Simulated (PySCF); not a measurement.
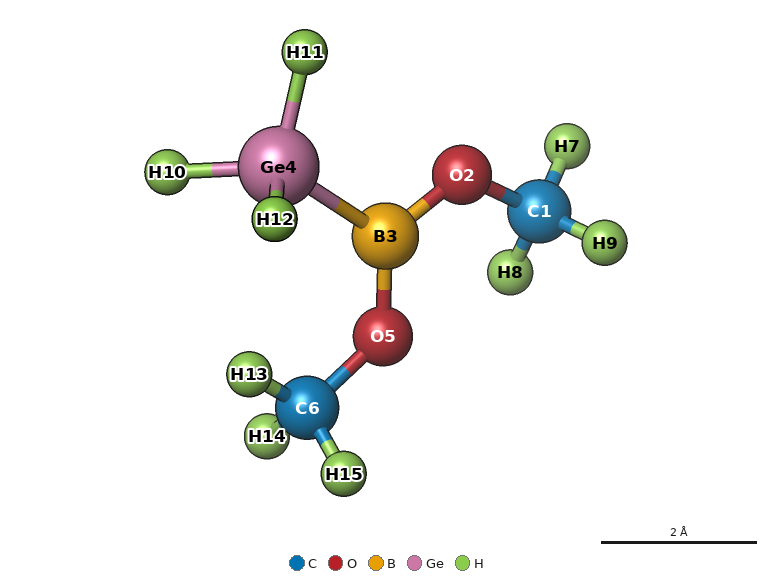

Orthographic view with a scale bar. The computed structure is the end point of a PBE0-D3(BJ)/def2-SVP optimisation. No frequency run is at hand to confirm it as a minimum.

Write Cartesian coordinates in Å in the frame of the picture: x to the right, y up, z towards the viewer, origin at the mean of the atomic positions.

```xyz
15
C2H9BGeO2
C    2.11   0.65  -1.30
O    1.11   1.12  -0.43
B    0.12   0.33   0.03
Ge  -1.27   1.23   1.30
O    0.09  -0.97  -0.36
C   -0.90  -1.90   0.02
H    2.48   1.49  -1.90
H    1.74  -0.14  -1.96
H    2.96   0.24  -0.72
H   -2.71   1.16   0.75
H   -0.93   2.71   1.53
H   -1.32   0.55   2.69
H   -1.65  -1.46   0.70
H   -1.42  -2.27  -0.88
H   -0.42  -2.75   0.52
```

Timing: the PBE0-D3(BJ)/def2-SVP geometry optimisation behind this (15 atoms in its input) took 39 s of wall time on one thread (processor not recorded).
